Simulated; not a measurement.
# CsH3: a trial structure relaxed, part 2 of 2

Where does CsH3 go from the start given, random cell without symmetry?

DFT PBE, scalar-relativistic, plane waves, PAW. Earlier steps stand in the parts before.

### Step 3. The relaxation

input.yaml reads:

```yaml
crystal:
  lattice:
    - [4.8120557378, 0.0, 0.0]
    - [-1.9809215281, 4.4523842961, 0.0]
    - [-2.3609766558, -1.5747774577, 4.0547631306]
  atoms:
    - { symbol: Cs, position: [0.1200610193, 0.9028891335, 0.3097604615] }
    - { symbol: H, position: [0.2749129311, 0.3519945547, 0.8979153144] }
    - { symbol: H, position: [0.1378256875, 0.4081806383, 0.811106343] }
    - { symbol: H, position: [0.6130760539, 0.1698579562, 0.0662988527] }
basis:
  ecutwfc: 420
kpoints:
  mp_grid: { grid: [6, 6, 6] }
hamiltonian:
  xc: pbe
scf:
  occupations: { method: gaussian, width: 0.02 }
output:
  forces: true
  stress: true
  eigenvalues: true
relax:
  adjacent_minimum: "off"
  f_tol: 0.01
  max_steps: 80
  cell: { stress_tol: 0.05 }
```

The run is started by

```console
dft run input.yaml --threads 1 --pin off --max-ram 2560MiB --backend cpu --events-out ev --progress --plain --runs-dir out
```

The log of the run:

```text
Warning: RAYON_NUM_THREADS=1 ignored (pool sized by the plan → 1); use --threads N
Engine: dft, x86_64-unknown-linux-gnu
Pseudopotentials: kind: paw
Pseudopotential: Cs, paw, valence charge 9, recommended cutoff 420 eV (normal), Cs.paw
Pseudopotential: H, paw, valence charge 1, recommended cutoff 420 eV (normal), H.paw
Functional definition: PBE
  parameter kappa = 0.804
  parameter beta = 0.06672455060314922
  exchange = pbe_x(kappa = kappa, mu = beta*pi^2/3)
  correlation = pbe_c(beta = beta)
Crystal: 4 atoms, lattice volume = 86.874 Å³
Basis set: ecut = 420 eV, 1691 PW (Γ), exchange–correlation on 72×72×72 points (8 copies of the dense FFT grid, shifted against one another)
Bands: 10, of which v1, the nominal top of the filled ones, is band 6 counted from 1 (5 counted from 0)
Symmetry: 1 space group operations
Space group: P1 (ITA 1), of the structure as read, at distance tolerance 4.4e-5 Å
k-points: 112 of 216 (time reversal used)
Non-local potential: Cs, projectors of the file, l = 0: 3, l = 1: 2, l = 2: 2, l = 3: 2
Non-local potential: H, projectors of the file, l = 0: 2, l = 1: 1
PAW form: soft (Blöchl's): semilocal exchange-correlation on the pseudo side does not see the compensation charge
PAW one-centre angular grid: Cs, 194 points (default); XC on 64 Gauss nodes
PAW one-centre angular grid: H, 110 points (default); XC on 64 Gauss nodes
Initial density: superposition of atomic densities (neutral atoms: chi_scale 0, normalization atom), corrected by the library's trained network
Initial wavefunctions: pseudopotential atomic-orbital guess
Functional: x = pbe(κ = 0.804, μ = 0.2195149727645171), c = pbe(β = 0.06672455060314922)
SCF iter   1: F=—  HF=-5718.627156 eV  |F-HF|=—  |Δ(HF+E_count)|=         —  Δρ=5.94e-3  dr2=6.17e-2  ethr=1.77e-3  ⟨swp⟩=6.0  Hψ=8802  notcnv=0
preconditioner: auto → none  [insulator: Δε(μ)=3.427 eV  Ē_g=11.017 eV  σ=0.020 eV  W_gap=1.00  n_scr=14 (ndim 8)  ℏωp=12.6 eV  f_vac=0.066  D(μ)=0.00/eV (n_scr^D=0)  ε∞_Penn≈2.3]
SCF iter   2: F=—  HF=-5718.603302 eV  |F-HF|=—  |Δ(HF+E_count)|=   2.39e-2  Δρ=1.50e-3  dr2=2.73e-3  ethr=5.14e-4  ⟨swp⟩=2.1  Hψ=2575  notcnv=0
SCF iter   3: F=—  HF=-5718.603571 eV  |F-HF|=—  |Δ(HF+E_count)|=   2.69e-4  Δρ=7.09e-4  dr2=3.54e-4  ethr=2.27e-5  ⟨swp⟩=2.1  Hψ=1798  notcnv=0
SCF iter   4: F=—  HF=-5718.603813 eV  |F-HF|=—  |Δ(HF+E_count)|=   2.42e-4  Δρ=1.48e-4  dr2=1.35e-5  ethr=2.95e-6  ⟨swp⟩=3.0  Hψ=2129  notcnv=0
SCF iter   5: F=—  HF=-5718.603823 eV  |F-HF|=—  |Δ(HF+E_count)|=   1.02e-5  Δρ=1.16e-5  dr2=8.35e-8  ethr=1.12e-7  ⟨swp⟩=3.0  Hψ=1784  notcnv=0
SCF iter   6: F=-5718.603823 eV  HF=-5718.603823 eV  |F-HF|=1.05e-8  |Δ(HF+E_count)|=   1.41e-7  Δρ=3.18e-6  dr2=5.29e-9  ethr=6.96e-10  ⟨swp⟩=3.1  Hψ=4443  notcnv=0
SCF 1 converged in 6 iterations: F = -5718.603823 eV  dr2 = 5.29e-9
relax step   1: F+E_penalty+E_count = -5718.60382332 eV  Δ(F+E_penalty+E_count) = +0.000e0 eV  max|allowed force component| = 7.996e-3 eV/Å  Δτ_max = 0.0000 Å  P = +0.136 GPa  Ω = 86.874 Å³  (6 SCF iters, dr2 threshold 1.00e-7 eV, accepted)
Crystal: 4 atoms, lattice volume = 87.556 Å³
Basis set: ecut = 420 eV, 1705 PW (Γ), exchange–correlation on 72×72×72 points (8 copies of the dense FFT grid, shifted against one another)
Initial density: handed on by an earlier stage of this run
Initial wavefunctions: those handed on with the density
iter 1 solved again at ethr=2.69e-6 eV; its pass at ethr=3.10e-3 eV (dr2=3.23e-4 eV) is discarded
SCF iter   1: F=—  HF=-5718.604755 eV  |F-HF|=—  |Δ(HF+E_count)|=         —  Δρ=5.92e-4  dr2=2.77e-4  ethr=2.69e-6  ⟨swp⟩=2.0  Hψ=9631  notcnv=0
preconditioner: auto → none  [insulator: Δε(μ)=3.254 eV  Ē_g=11.019 eV  σ=0.020 eV  W_gap=1.00  n_scr=14 (ndim 8)  ℏωp=12.5 eV  f_vac=0.082  D(μ)=0.00/eV (n_scr^D=0)  ε∞_Penn≈2.3]
SCF iter   2: F=—  HF=-5718.604703 eV  |F-HF|=—  |Δ(HF+E_count)|=   5.18e-5  Δρ=2.21e-4  dr2=2.85e-5  ethr=2.30e-6  ⟨swp⟩=2.0  Hψ=1319  notcnv=0
SCF iter   3: F=—  HF=-5718.604707 eV  |F-HF|=—  |Δ(HF+E_count)|=   3.79e-6  Δρ=5.13e-5  dr2=1.38e-6  ethr=2.38e-7  ⟨swp⟩=2.0  Hψ=1346  notcnv=0
SCF iter   4: F=-5718.604708 eV  HF=-5718.604708 eV  |F-HF|=4.89e-8  |Δ(HF+E_count)|=   9.06e-7  Δρ=1.06e-5  dr2=6.40e-8  ethr=2.47e-9  ⟨swp⟩=7.0  Hψ=5876  notcnv=0
SCF 2 converged in 4 iterations: F = -5718.604708 eV  dr2 = 6.40e-8
relax step   2: F+E_penalty+E_count = -5718.60470785 eV  Δ(F+E_penalty+E_count) = -8.845e-4 eV  max|allowed force component| = 5.321e-3 eV/Å  Δτ_max = 0.0078 Å  P = +0.077 GPa  Ω = 87.556 Å³  energy of the carried Pulay correction = -3.067e-4 eV  (4 SCF iters, dr2 threshold 2.96e-7 eV, accepted)
Crystal: 4 atoms, lattice volume = 89.637 Å³
Basis set: ecut = 420 eV, 1755 PW (Γ), exchange–correlation on 72×72×72 points (8 copies of the dense FFT grid, shifted against one another)
iter 1 solved again at ethr=3.67e-5 eV; its pass at ethr=3.10e-3 eV (dr2=4.41e-3 eV) is discarded
SCF iter   1: F=—  HF=-5718.605736 eV  |F-HF|=—  |Δ(HF+E_count)|=         —  Δρ=2.70e-3  dr2=4.60e-3  ethr=3.67e-5  ⟨swp⟩=2.0  Hψ=11016  notcnv=0
preconditioner: auto → none  [insulator: Δε(μ)=3.233 eV  Ē_g=10.998 eV  σ=0.020 eV  W_gap=1.00  n_scr=14 (ndim 8)  ℏωp=12.4 eV  f_vac=0.091  D(μ)=0.00/eV (n_scr^D=0)  ε∞_Penn≈2.3]
SCF iter   2: F=—  HF=-5718.604873 eV  |F-HF|=—  |Δ(HF+E_count)|=   8.63e-4  Δρ=1.00e-3  dr2=5.02e-4  ethr=3.67e-5  ⟨swp⟩=2.0  Hψ=1795  notcnv=0
SCF iter   3: F=—  HF=-5718.604964 eV  |F-HF|=—  |Δ(HF+E_count)|=   9.12e-5  Δρ=1.91e-4  dr2=1.84e-5  ethr=4.18e-6  ⟨swp⟩=2.0  Hψ=1479  notcnv=0
SCF iter   4: F=—  HF=-5718.604983 eV  |F-HF|=—  |Δ(HF+E_count)|=   1.82e-5  Δρ=4.22e-5  dr2=1.24e-6  ethr=1.53e-7  ⟨swp⟩=2.3  Hψ=1614  notcnv=0
SCF iter   5: F=-5718.604983 eV  HF=-5718.604983 eV  |F-HF|=1.60e-8  |Δ(HF+E_count)|=   6.60e-7  Δρ=5.47e-6  dr2=3.32e-8  ethr=1.29e-9  ⟨swp⟩=6.8  Hψ=5779  notcnv=0
SCF 3 converged in 5 iterations: F = -5718.604983 eV  dr2 = 3.32e-8
relax step   3: F+E_penalty+E_count = -5718.60498318 eV  Δ(F+E_penalty+E_count) = -2.753e-4 eV  max|allowed force component| = 2.343e-2 eV/Å  Δτ_max = 0.0488 Å  P = -0.073 GPa  Ω = 89.637 Å³  energy of the carried Pulay correction = -1.227e-3 eV  (5 SCF iters, dr2 threshold 1.54e-7 eV, accepted)
[... from here on, the SCF cycles and remarks between the steps are left out ...]
relax step   4: F+E_penalty+E_count = -5718.60209982 eV  Δ(F+E_penalty+E_count) = +2.883e-3 eV  max|allowed force component| = 2.003e-1 eV/Å  Δτ_max = 0.0787 Å  P = -0.106 GPa  Ω = 88.773 Å³  energy of the carried Pulay correction = -8.786e-4 eV  (5 SCF iters, dr2 threshold 1.47e-7 eV, rejected (line search))
relax step   5: F+E_penalty+E_count = -5718.60546430 eV  Δ(F+E_penalty+E_count) = -4.811e-4 eV  max|allowed force component| = 2.078e-1 eV/Å  Δτ_max = 0.0306 Å  P = +0.088 GPa  Ω = 89.199 Å³  energy of the carried Pulay correction = -1.049e-3 eV  (8 SCF iters, accepted)
relax step   6: F+E_penalty+E_count = -5718.60769414 eV  Δ(F+E_penalty+E_count) = -2.230e-3 eV  max|allowed force component| = 3.056e-3 eV/Å  Δτ_max = 0.0224 Å  P = -0.003 GPa  Ω = 88.741 Å³  energy of the carried Pulay correction = -8.511e-4 eV  (5 SCF iters, dr2 threshold 4.00e-7 eV, accepted)
relax step   7: F+E_penalty+E_count = -5718.60782172 eV  Δ(F+E_penalty+E_count) = -1.276e-4 eV  max|allowed force component| = 4.165e-2 eV/Å  Δτ_max = 0.0126 Å  P = -0.022 GPa  Ω = 88.732 Å³  energy of the carried Pulay correction = -8.490e-4 eV  (7 SCF iters, accepted)
relax step   8: F+E_penalty+E_count = -5718.60788943 eV  Δ(F+E_penalty+E_count) = -6.771e-5 eV  max|allowed force component| = 2.561e-2 eV/Å  Δτ_max = 0.0043 Å  P = -0.013 GPa  Ω = 88.742 Å³  energy of the carried Pulay correction = -8.537e-4 eV  (4 SCF iters, dr2 threshold 1.08e-7 eV, accepted)
relax step   9: F+E_penalty+E_count = -5718.60777072 eV  Δ(F+E_penalty+E_count) = +1.187e-4 eV  max|allowed force component| = 3.415e-2 eV/Å  Δτ_max = 0.0146 Å  P = +0.023 GPa  Ω = 88.777 Å³  energy of the carried Pulay correction = -8.667e-4 eV  (5 SCF iters, dr2 threshold 4.10e-8 eV, rejected (line search))
relax step  10: F+E_penalty+E_count = -5718.60794431 eV  Δ(F+E_penalty+E_count) = -5.488e-5 eV  max|allowed force component| = 4.017e-3 eV/Å  Δτ_max = 0.0053 Å  P = +0.004 GPa  Ω = 88.771 Å³  energy of the carried Pulay correction = -8.641e-4 eV  (6 SCF iters, accepted)
relax step  11: F+E_penalty+E_count = -5718.60794618 eV  Δ(F+E_penalty+E_count) = -1.876e-6 eV  max|allowed force component| = 3.660e-3 eV/Å  Δτ_max = 0.0033 Å  P = -0.002 GPa  Ω = 88.775 Å³  energy of the carried Pulay correction = -8.642e-4 eV  (6 SCF iters, accepted)
Initial wavefunctions: pseudopotential atomic-orbital guess (no wavefunctions were taken with the density)
iter 1 solved again at ethr=3.99e-7 eV; its pass at ethr=3.10e-3 eV (dr2=4.79e-5 eV) is discarded
SCF iter   1: F=—  HF=-5718.608253 eV  |F-HF|=—  |Δ(HF+E_count)|=         —  Δρ=2.17e-4  dr2=2.33e-6  ethr=3.99e-7  ⟨swp⟩=3.4  Hψ=12125  notcnv=0
preconditioner: auto → none  [insulator: Δε(μ)=3.277 eV  Ē_g=11.001 eV  σ=0.020 eV  W_gap=1.00  n_scr=14 (ndim 8)  ℏωp=12.5 eV  f_vac=0.085  D(μ)=0.00/eV (n_scr^D=0)  ε∞_Penn≈2.3]
SCF iter   2: F=—  HF=-5718.609214 eV  |F-HF|=—  |Δ(HF+E_count)|=   9.62e-4  Δρ=1.09e-4  dr2=5.75e-7  ethr=1.95e-8  ⟨swp⟩=2.0  Hψ=1841  notcnv=0
SCF iter   3: F=—  HF=-5718.609573 eV  |F-HF|=—  |Δ(HF+E_count)|=   3.59e-4  Δρ=3.81e-6  dr2=5.76e-9  ethr=4.79e-9  ⟨swp⟩=2.0  Hψ=1690  notcnv=0
SCF iter   4: F=—  HF=-5718.609574 eV  |F-HF|=—  |Δ(HF+E_count)|=   1.86e-7  Δρ=7.52e-7  dr2=3.27e-10  ethr=4.80e-11  ⟨swp⟩=2.1  Hψ=1716  notcnv=0
SCF iter   5: F=-5718.609574 eV  HF=-5718.609574 eV  |F-HF|=1.18e-9  |Δ(HF+E_count)|=  2.40e-10  Δρ=2.25e-7  dr2=1.90e-11  ethr=1.00e-12  ⟨swp⟩=5.0  Hψ=3723  notcnv=0
SCF 12 converged in 5 iterations: F = -5718.609574 eV  dr2 = 1.90e-11
relax step  12: F+E_penalty+E_count = -5718.60957359 eV  Δ(F+E_penalty+E_count) = -1.627e-3 eV  max|allowed force component| = 3.788e-3 eV/Å  Δτ_max = 0.0000 Å  P = +0.012 GPa  Ω = 88.775 Å³  stress off target by 3.95e-2 GPa  SCF on the basis re-selected at this cell (its energy is not comparable with the rows above)  (5 SCF iters)
basis re-selected at this cell: Δ(F+E_penalty+E_count) = -1.627e-3 eV, ΔP = +0.013 GPa vs the last step (what re-selecting the basis moved, of the pressure what is left beyond the Pulay correction that the steps carried, after the strain that the cell walked since its last selection, with what the two solves' SCF thresholds leave and, on support functions, any second-order correction that the steps lacked; it is no measure of the basis error at this ecutwfc). This SCF's stress stands 3.95e-2 GPa from its target on what of the cell is left free (relax.cell.stress_tol is 5.00e-2 GPa) and its largest allowed force component is 3.79e-3 eV/Å (relax.f_tol is 1.00e-2 eV/Å): within both
SCF converged after 5 iterations
Free energy (F): -5718.609574 eV
Harris-Foulkes:  -5718.609574 eV  (|F-HF|=1.18e-9)
Internal energy: -5718.609574 eV  (E = F + TS)
E sigma→0 (E₀):  -5718.609574 eV
Fermi energy:    3.117323 eV
--- Per-component energies (eV) ---
  E_band       = -84.128358
  E_kinetic    = 182.203351
  E_local      = -340.881648  (includes V_loc(G=0)·N_el)
  E_nonlocal   = 34.687167
  E_hartree    = 111.703837
  E_xc         = -201.105017
  E_vxc        = -160.945903  (∫ρ·V_xc dr)
  E_paw        = -5068.216904  (= ΣΔE_a)
  E_vpaw       = -22.595474  (= ΣTr[D̂ρ^β])
  E_aug_tail   = -0.003529  (compensation charges beyond the density's cutoff)
  E_ewald      = -436.996830
  E_smearing   = -0.000000  (= −TS)
  E_closure    = 0.000000  (closes the sum)
  Σ components = -5718.609574   (vs F -5718.609574, Δ=0.00e0)
--- Forces (eV/Å), atoms counted from 1 ---
  atom   1  Cs    -0.00340726    -0.00003337     0.00207400
  atom   2  H     -0.00221470     0.00143646    -0.00131891
  atom   3  H      0.00183349    -0.00082569     0.00101782
  atom   4  H      0.00378825    -0.00057752    -0.00177336
  max |Σ_I F_I| component: 4.55e-7 eV/Å
--- Stress (GPa, compression-positive) ---
        0.012277      -0.004638      -0.020038
       -0.004638       0.004429       0.011719
       -0.020038       0.011719       0.018127
  P = ⅓ Tr σ = 0.0116 GPa (0.116 kbar)
--- Band table (eV; the first three rows and the last of 112) ---
  k-point 0: bands = ["-19.5515", "-6.2641", "-6.2592", "-6.2446", "-4.8819", "1.4767", "5.7245", "6.4132", "6.4860", "6.8946"]
  k-point 1: bands = ["-19.5457", "-6.4498", "-6.2692", "-6.2461", "-4.7198", "1.4526", "5.1850", "6.4187", "6.5269", "7.4480"]
  k-point 2: bands = ["-19.5342", "-6.7271", "-6.2892", "-6.2638", "-4.4786", "1.3578", "5.0109", "5.9921", "6.2562", "7.9581"]
  k-point 111: bands = ["-19.5195", "-6.6489", "-6.3913", "-6.3865", "-4.6790", "1.3961", "5.5837", "6.3105", "7.6195", "7.9290"]
--- Relaxed structure (11 steps of the walk, 9 accepted, 1 SCFs on fresh bases) ---
  F+E_penalty+E_count = -5718.60957359 eV   max|allowed force component| = 3.788e-3 eV/Å   (the final SCF, on the basis selected at the relaxed cell)
  cell:  # Å, volume = 88.7750 Å³
    - [4.935599893496289, -0.14080569407582472, -0.13358967844828384]
    - [-2.162060813737803, 4.4410843156112625, 0.1150301788266609]
    - [-2.4880786202700715, -1.426519435522183, 4.155126430975006]
  atoms:
    - { symbol: Cs, position: [0.12063942976293571, 0.9146933261311062, 0.3110866001376862] }
    - { symbol: H, position: [0.27208038671996976, 0.3421924830539552, 0.8911307154084579] }
    - { symbol: H, position: [0.14139242061682333, 0.404601551808266, 0.8228239161646481] }
    - { symbol: H, position: [0.6117634547002713, 0.17143492170667274, 0.060039739889208174] }
```

It took 47 s on 1 thread of AMD EPYC 9R45 (Zen 5), shared host; peak memory 0.53 GiB.

The steps of the relaxation:

| step | E - E(step 1) (eV/cell) | largest force component (eV/Å) | pressure (GPa) | volume (Å³) |
| --- | --- | --- | --- | --- |
| 1 | 0.0000 | 0.0080 | 0.14 | 86.87 |
| 2 | -0.0009 | 0.0053 | 0.08 | 87.56 |
| 3 | -0.0012 | 0.0234 | -0.07 | 89.64 |
| 4 | 0.0017 | 0.2003 | -0.11 | 88.77 |
| 5 | -0.0016 | 0.2078 | 0.09 | 89.20 |
| 6 | -0.0039 | 0.0031 | 0.00 | 88.74 |
| 7 | -0.0040 | 0.0417 | -0.02 | 88.73 |
| 8 | -0.0041 | 0.0256 | -0.01 | 88.74 |
| 9 | -0.0039 | 0.0341 | 0.02 | 88.78 |
| 10 | -0.0041 | 0.0040 | 0.00 | 88.77 |
| 11 | -0.0041 | 0.0037 | 0.00 | 88.78 |
| 12 | -0.0058 | 0.0038 | 0.01 | 88.78 |

Step 1 is the start. Step 12 repeats the geometry before it on a plane-wave basis chosen anew for that cell, so its energy need not be comparable with the rows above. Steps 4, 9 were tried and not accepted.

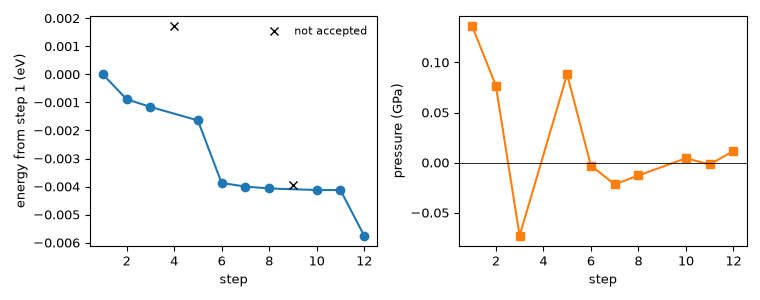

Energy and pressure along the relaxation.

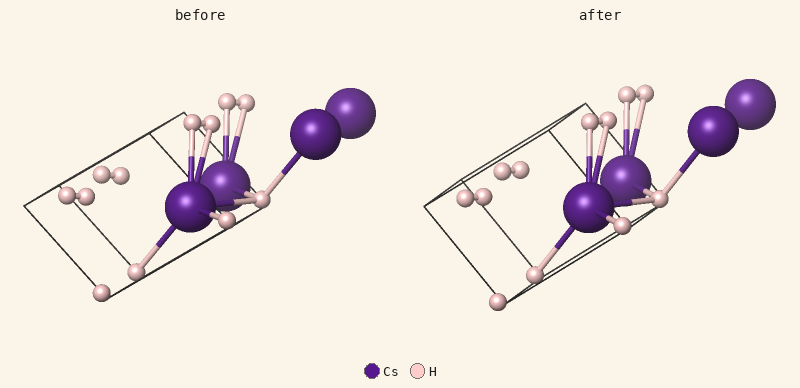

Before and after, at one scale.

|  | before | after | change |
| --- | --- | --- | --- |
| a (Å) | 4.812 | 4.939 | +2.6 % |
| b (Å) | 4.873 | 4.941 | +1.4 % |
| c (Å) | 4.949 | 5.049 | +2.0 % |
| α (°) | 95.55 | 91.10 | -4.7 % |
| β (°) | 118.49 | 120.44 | +1.6 % |
| γ (°) | 113.98 | 117.61 | +3.2 % |
| volume (Å³/atom) | 21.72 | 22.19 | +2.2 % |
| shortest distance (Å) | 0.771 | 0.771 | 0.0 % |
| space group (0.01 Å) | P1 | Cm | changed |

### Step 4. A further run, with the input changed

input.yaml reads:

```yaml
crystal:
  lattice:
    - [4.9355998935, -0.1408056941, -0.1335896784]
    - [-2.1620608137, 4.4410843156, 0.1150301788]
    - [-2.4880786203, -1.4265194355, 4.155126431]
  atoms:
    - { symbol: Cs, position: [0.1206394298, 0.9146933261, 0.3110866001] }
    - { symbol: H, position: [0.2720803867, 0.3421924831, 0.8911307154] }
    - { symbol: H, position: [0.1413924206, 0.4046015518, 0.8228239162] }
    - { symbol: H, position: [0.6117634547, 0.1714349217, 0.0600397399] }
basis:
  ecutwfc: 420
kpoints:
  mp_grid: { grid: [6, 6, 6] }
hamiltonian:
  xc: pbe
scf:
  occupations: { method: gaussian, width: 0.02 }
  mixing: { algorithm: broyden, beta: 1.0, ndim: 1, preconditioner: none }
  max_iter: 100
output:
  forces: true
  eigenvalues: true
  stress: true
```

The run is started by

```console
dft run input.yaml --threads 1 --pin off --max-ram 2560MiB --backend cpu --events-out ev --progress --plain --runs-dir out
```

The log of the run (excerpt; [...] marks lines left out):

```text
Warning: RAYON_NUM_THREADS=1 ignored (pool sized by the plan → 1); use --threads N
[...]
[... 4 set-up lines as earlier in the session ...]
[...]
Crystal: 4 atoms, lattice volume = 88.775 Å³
Basis set: ecut = 420 eV, 1751 PW (Γ), exchange–correlation on 72×72×72 points (8 copies of the dense FFT grid, shifted against one another)
Bands: 10, of which v1, the nominal top of the filled ones, is band 6 counted from 1 (5 counted from 0)
[... 1 set-up line as earlier in the session ...]
Space group: P1 (ITA 1), of the structure as read, at distance tolerance 4.5e-5 Å
k-points: 112 of 216 (time reversal used)
[...]
SCF iter   1: F=—  HF=-5718.631484 eV  |F-HF|=—  |Δ(HF+E_count)|=         —  Δρ=5.72e-3  dr2=5.84e-2  ethr=1.77e-3  ⟨swp⟩=6.0  Hψ=8728  notcnv=0
[...]
SCF converged after 7 iterations
Stability not checked: this state was not tested for a lower state beside it, because the mixer in use, unlike msr1, does not test its closes by its own steps (another_mixer; see scf.mixing.algorithm and scf.lower_state_search)
Free energy (F): -5718.609574 eV
[...]
E sigma→0 (E₀):  -5718.609574 eV
Fermi energy:    3.117386 eV
[...]
--- Forces (eV/Å), atoms counted from 1 ---
  atom   1  Cs    -0.00340715    -0.00003344     0.00207488
  atom   2  H     -0.00221464     0.00143639    -0.00131847
  atom   3  H      0.00177716    -0.00078931     0.00099340
  atom   4  H      0.00381435    -0.00059395    -0.00176466
[...]
--- Stress (GPa, compression-positive) ---
        0.012319      -0.004591      -0.020061
       -0.004591       0.004513       0.011734
       -0.020061       0.011734       0.018226
  P = ⅓ Tr σ = 0.0117 GPa (0.117 kbar)
--- Band table (eV; the first three rows and the last of 112) ---
  k-point 0: bands = ["-19.5517", "-6.2643", "-6.2593", "-6.2448", "-4.8818", "1.4769", "5.7245", "6.4132", "6.4860", "6.8946"]
[...]
```

Wall time 3.9 s (1 thread of AMD EPYC 9R45 (Zen 5), shared host); peak memory 0.48 GiB.

### Step 5. Checking the result

This run ends as converged. That alone doesn't make the input a sound one.

The suspect setting: scf.mixing.algorithm is broyden; scf.mixing.beta is 1.0; scf.mixing.ndim is 1; scf.mixing.preconditioner is none. What could go wrong: mixing too aggressive. No harm here: the energy lies within 1 meV an atom of the sound run's. Several mixing settings were changed at once, so this run can't tell how much each is to blame.

To undo it: delete scf.mixing.algorithm, scf.mixing.beta, scf.mixing.ndim and scf.mixing.preconditioner (the default then holds).

| run | ending | energy change | pressure (GPa) | gap (eV) | force (eV/Å) | cycles | time |
| --- | --- | --- | --- | --- | --- | --- | --- |
| step 3 | converged | 0 | 0.0 | 3.28 | 0.00 | - | 47 s |
| altered | converged | 0.0 meV/atom | 0.0 | 3.28 | 0.00 | 7 | 3.9 s |

With the changed mixing the energy agrees within 0.5 meV/atom.

### Step 6. Results

The summary covers parts 1 to 2. Changes of volume or cell count from the first structure of part 1.

Formation energies count from the elements, computed with the same settings in runs not shown here.

```
                          quantity                                                                       value
               cell (conventional)  a = 8.452 Å, b = 5.117 Å, c = 4.962 Å, α = 90.00°, β = 124.17°, γ = 90.00°
                       space group                                                                  Cm (No. 8)
                            volume                                                               22.19 Å³/atom
                   gap on the mesh                                                                     3.28 eV
formation energy from the elements                                                              -0.057 eV/atom
```

What this shows: The structure ended in another space group than at the start: P1 to Cm. With -0.06 eV/atom it lies under the elements, which doesn't yet make it stable against other compounds of them.

The gaps are Kohn-Sham values of a semilocal functional, not quasiparticle or optical gaps. Such gaps usually fall short of the measured ones.
